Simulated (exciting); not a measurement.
# NbW (Fm-3m) in exciting: reference runs

How does NbW come out in PBEsol? The cell is run as given.

Program: exciting sodium. These are calculated values, not measurements. Logs are shortened: lines on timing, memory, paths and dates and some standing lists are left out, and cuts for length are marked.

**1. The crystal as given**

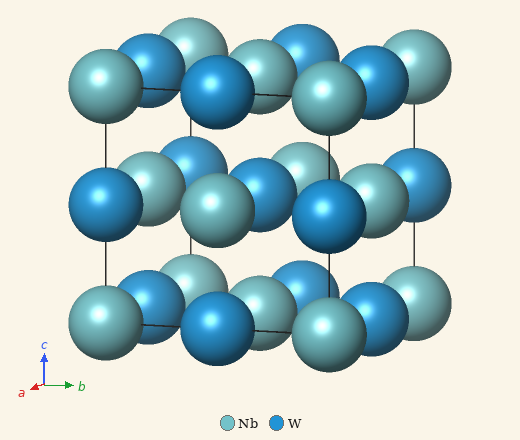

The structure, seen slightly off an axis (niobium teal, tungsten blue).

The cell was built by a generator and needn't be a form met in nature.

**2. Single point, PBEsol**

File input.xml:

```xml
<input>
  <title>NbW</title>
  <structure speciespath="./" tshift="false">
    <crystal scale="1">
      <basevect>0.000000000000 5.051773781865 5.051773781865</basevect>
      <basevect>5.051773781865 0.000000000000 5.051773781865</basevect>
      <basevect>5.051773781865 5.051773781865 0.000000000000</basevect>
    </crystal>
    <species speciesfile="Nb.xml" rmt="2.3">
      <atom coord="0.000000000000 0.000000000000 0.000000000000"/>
    </species>
    <species speciesfile="W.xml" rmt="2.3">
      <atom coord="0.500000000000 0.500000000000 0.500000000000"/>
    </species>
  </structure>
  <groundstate do="fromscratch" ngridk="9 9 9" rgkmax="9" gmaxvr="14" lmaxapw="10" lmaxmat="10" lmaxvr="8" xctype="GGA_PBE_SOL" stype="Fermi Dirac" swidth="0.00183747" nempty="18" ValenceRelativity="iora*" epsengy="1e-05" epspot="1e-05" maxscl="60" tforce="true" outputlevel="normal"/>
</input>
```

Potentials or basis: all-electron LAPW+lo, shipped species files, valence relativity iora*.

The run is started by

```sh
OMP_NUM_THREADS=1 exciting_smp
```

INFO.OUT:

```text
================================================================================
EXCITING SODIUM started
[... 10 lines left out ...]

 Lattice vectors (cartesian) :
      0.0000000000      5.0517737819      5.0517737819
      5.0517737819      0.0000000000      5.0517737819
      5.0517737819      5.0517737819      0.0000000000

 Reciprocal lattice vectors (cartesian) :
     -0.6218791239      0.6218791239      0.6218791239
      0.6218791239     -0.6218791239      0.6218791239
      0.6218791239      0.6218791239     -0.6218791239

 Unit cell volume                           :     257.8467605762
 Brillouin zone volume                      :       0.9620063207

 Species :    1 (Nb)
     parameters loaded from                 :    Nb.xml
     name                                   :    niobium
     nuclear charge                         :     -41.00000000
     electronic charge                      :      41.00000000
     atomic mass                            :  169357.97030000
     muffin-tin radius                      :       2.30000000
     # of radial points in muffin-tin       :     400

     atomic positions (lattice) :
       1 :   0.00000000  0.00000000  0.00000000

 Species :    2 (W)
     parameters loaded from                 :    W.xml
     name                                   :    tungsten
     nuclear charge                         :     -74.00000000
     electronic charge                      :      74.00000000
     atomic mass                            :  335119.81910000
     muffin-tin radius                      :       2.30000000
     # of radial points in muffin-tin       :     450

     atomic positions (lattice) :
       1 :   0.50000000  0.50000000  0.50000000

 Total number of atoms per unit cell        :       2

 Spin treatment                             :    spin-unpolarised

 Number of Bravais lattice symmetries       :      48
 Number of crystal symmetries               :      48

 k-point grid                               :       9    9    9
 Total number of k-points                   :      35
 k-point set is reduced with crystal symmetries

 R^MT_min * |G+k|_max (rgkmax)              :       9.00000000
 Species with R^MT_min                      :       1 (Nb)
 Maximum |G+k| for APW functions            :       3.91304348
 Maximum |G| for potential and density      :      14.00000000

 G-vector grid sizes                        :      32    32    32
 Total number of G-vectors                  :   11935

 Maximum angular momentum used for
     APW functions                          :      10
     computing H and O matrix elements      :      10
     potential and density                  :       8
     inner part of muffin-tin               :       2

 Total nuclear charge                       :    -115.00000000
 Total electronic charge                    :     115.00000000
 Total core charge                          :      74.00000000
 Total valence charge                       :      41.00000000

 Number of empty states                     :      18
 Total number of valence states             :      39

 Maximum Hamiltonian size                   :     313
 Maximum number of plane-waves              :     273
 Total number of local-orbitals             :      40

 Exchange-correlation type                  :      22
[... 23 lines left out ...]
+ SCF iteration number :    1                                                  +
++++++++++++++++++++++++++++++++++++++++++++++++++++++++++++++++++++++++++++++++
 Total energy                               :    -19968.11940070
 _______________________________________________________________
 Fermi energy                               :         0.43215787
 Kinetic energy                             :     22164.11523483
 Coulomb energy                             :    -41695.01395657
 Exchange energy                            :      -429.78349690
 Correlation energy                         :        -7.43718206

 DOS at Fermi energy (states/Ha/cell)       :        30.87363340

 Electron charges :
     core                                   :        74.00000000
     core leakage                           :         0.00001499
     valence                                :        41.00000000
     interstitial                           :         5.36412061
     charge in muffin-tin spheres :
                  atom     1    Nb          :        37.96992087
                  atom     2     W          :        71.66595852
     total charge in muffin-tins            :       109.63587939
     total charge                           :       115.00000000

++++++++++++++++++++++++++++++++++++++++++++++++++++++++++++++++++++++++++++++++
+ SCF iteration number :    2                                                  +
++++++++++++++++++++++++++++++++++++++++++++++++++++++++++++++++++++++++++++++++
 Total energy                               :    -19968.41897553
 _______________________________________________________________
 Fermi energy                               :         0.43311139
 Kinetic energy                             :     22166.50261399
 Coulomb energy                             :    -41697.58108146
 Exchange energy                            :      -429.90295739
 Correlation energy                         :        -7.43755067

 DOS at Fermi energy (states/Ha/cell)       :        26.25800039

 Electron charges :
     core                                   :        74.00000000
     core leakage                           :         0.00001445
     valence                                :        41.00000000
     interstitial                           :         5.31257281
     charge in muffin-tin spheres :
                  atom     1    Nb          :        38.53721664
                  atom     2     W          :        71.15021056
     total charge in muffin-tins            :       109.68742719
     total charge                           :       115.00000000
[... 296 lines left out ...]
++++++++++++++++++++++++++++++++++++++++++++++++++++++++++++++++++++++++++++++++
+ SCF iteration number :   13                                                  +
++++++++++++++++++++++++++++++++++++++++++++++++++++++++++++++++++++++++++++++++
 Total energy                               :    -19979.69770555
 _______________________________________________________________
 Fermi energy                               :         0.42662696
 Kinetic energy                             :     22158.40698833
 Coulomb energy                             :    -41700.57554320
 Exchange energy                            :      -430.09034710
 Correlation energy                         :        -7.43880358

 DOS at Fermi energy (states/Ha/cell)       :        28.68646502

 Electron charges :
     core                                   :        74.00000000
     core leakage                           :         0.00001427
     valence                                :        41.00000000
     interstitial                           :         5.16843673
     charge in muffin-tin spheres :
                  atom     1    Nb          :        38.49524880
                  atom     2     W          :        71.33631447
     total charge in muffin-tins            :       109.83156327
     total charge                           :       115.00000000

 RMS change in effective potential (target) :  0.955848E-08  ( 0.100000E-04)
 Absolute change in total energy   (target) :  0.186864E-05  ( 0.100000E-04)
 Charge distance                   (target) :  0.482975E-08  ( 0.100000E-04)
 Abs. change in max-nonIBS-force   (target) :   0.00000      ( 0.500000E-04)

++++++++++++++++++++++++++++++++++++++++++++++++++++++++++++++++++++++++++++++++
| Convergency criteria checked for the last 2 iterations                       +
| Convergence targets achieved. Performing final SCF iteration                 +
++++++++++++++++++++++++++++++++++++++++++++++++++++++++++++++++++++++++++++++++
 Total energy                               :    -19979.69771035
 _______________________________________________________________
 Fermi energy                               :         0.42662697
 Kinetic energy                             :     22158.40698534
 Coulomb energy                             :    -41700.57554490
 Exchange energy                            :      -430.09034721
 Correlation energy                         :        -7.43880358

 DOS at Fermi energy (states/Ha/cell)       :        28.68651709

 Electron charges :
     core                                   :        74.00000000
     core leakage                           :         0.00001427
     valence                                :        41.00000000
     interstitial                           :         5.16843663
     charge in muffin-tin spheres :
                  atom     1    Nb          :        38.49524877
                  atom     2     W          :        71.33631460
     total charge in muffin-tins            :       109.83156337
     total charge                           :       115.00000000

++++++++++++++++++++++++++++++++++++++++++++++++++++++++++++++++++++++++++++++++
+ Self-consistent loop stopped                                                 +
++++++++++++++++++++++++++++++++++++++++++++++++++++++++++++++++++++++++++++++++
 STATE.OUT is written

--------------------------------------------------------------------------------
- Writing atomic positions and forces                                          -
--------------------------------------------------------------------------------

 Atomic positions (lattice) :
 atom     1  Nb  :     0.00000000    0.00000000    0.00000000
 atom     2   W  :     0.50000000    0.50000000    0.50000000

 Total atomic forces including IBS (cartesian) :
 atom     1  Nb  :     0.00000000    0.00000000    0.00000000
 atom     2   W  :     0.00000000   -0.00000000   -0.00000000

 Atomic force components including IBS (cartesian) :
 atom     1  Nb  :     0.00000000   -0.00000000    0.00000000   HF force
                 :     0.00000000   -0.00000000   -0.00000000   core correction
                 :     0.00000000    0.00000000   -0.00000000   IBS correction
 atom     2   W  :    -0.00000000    0.00000000   -0.00000000   HF force
                 :    -0.00000000    0.00000000    0.00000000   core correction
                 :    -0.00000000   -0.00000000    0.00000000   IBS correction

********************************************************************************
* Groundstate module stopped                                                   *
********************************************************************************

--------------------------------------------------------------------------------
- CAUTION! Warnings have been written in file WARNING.OUT !                    -
--------------------------------------------------------------------------------
================================================================================
| EXCITING SODIUM stopped                                                      =
================================================================================
```

It took 68 s on 1 thread of Arm Neoverse V2, shared host; peak memory 0.13 GiB.

Results:

```
Free energy                                       : -543675.2802 eV
Band gap on the k mesh                            : none (metal or under the smearing width)
All electrons inside the program's atomic spheres : Nb 38.50; W 71.34 (radii Nb 2.3, W 2.3 bohr)
```

Caveat: the log's total energy holds no entropy term; the free energy is that total less TS from the occupations.
